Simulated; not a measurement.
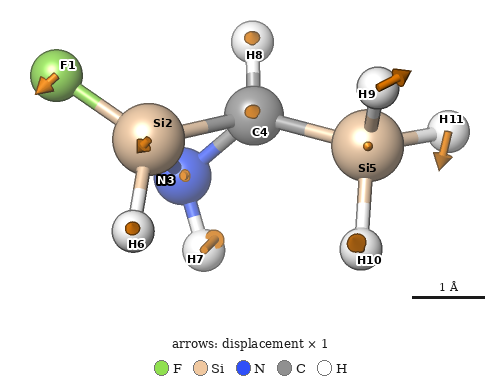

This is a relaxation of CH6FNSi2 (coarse preliminary run). The starting structure is drawn; orange arrows show the displacements, at their true length. The two geometries are superimposed by the best rigid fit.

Style: ball-and-stick. Shown at a tilt.

The start comes from a force field.

Theory: RKS PBE-D4/def2-SVP.

The input:
```yaml
crystal:
  periodic: [false, false, false]
  atoms:
    - {symbol: F, position_ang: [-1.521300, -0.489100, 2.454900]}
    - {symbol: Si, position_ang: [-0.500900, 0.172600, 1.441600]}
    - {symbol: N, position_ang: [0.421700, -1.125800, 0.895600]}
    - {symbol: C, position_ang: [-0.309100, -0.668200, -0.186600]}
    - {symbol: Si, position_ang: [0.189000, 0.496900, -1.517200]}
    - {symbol: H, position_ang: [0.512500, 1.103100, 2.022000]}
    - {symbol: H, position_ang: [1.446700, -0.808800, 0.840400]}
    - {symbol: H, position_ang: [-1.196500, -1.277700, -0.441500]}
    - {symbol: H, position_ang: [-0.835500, 1.572200, -1.664000]}
    - {symbol: H, position_ang: [1.452000, 1.169600, -1.063300]}
    - {symbol: H, position_ang: [0.406800, -0.201800, -2.761300]}
basis:
  gaussian: {orbitals: def2-SVP}
hamiltonian: {xc: pbe, dispersion: d4}
relax: {f_tol: 0.03, max_steps: 200}
```

Command:
```bash
dft run in.yaml --threads 4 --pin off --events-out ev --progress --plain --max-ram 10444MiB
```

Which element moves most?

Answer. Hydrogen: up to 0.73 Å, against 0.42 Å for fluorine.

What happened in the run?

Answer. After 9 accepted moves (10 points after the start) the energy has fallen by 24.8 kcal/mol. Largest force component: 5.4 eV/Å at the start, 0.027 eV/Å at the end. The line search rejected the trial step at point 5 of the run, counted from 0. The largest move after the best rigid fit is that of H7, 0.73 Å. By element the largest moves are H 0.73 Å, F 0.42 Å, Si 0.30 Å, C 0.27 Å, N 0.17 Å. Near-neighbour distances that change, for instance: N3–C4 1.384 → 1.526 Å, Si5–H11 1.443 → 1.510 Å, C4–Si5 1.837 → 1.887 Å, N3–H7 1.074 → 1.024 Å. Bond angles that change, for instance: Si2–N3–H7 108.2° → 134.6°, N3–Si2–H6 103.6° → 124.8°, F1–Si2–N3 103.8° → 116.8°. Among other motions, torsion angles change about C4–Si5 by about 35°. The run took 16 s on 4 threads of Arm Neoverse V2, with other jobs on the host.
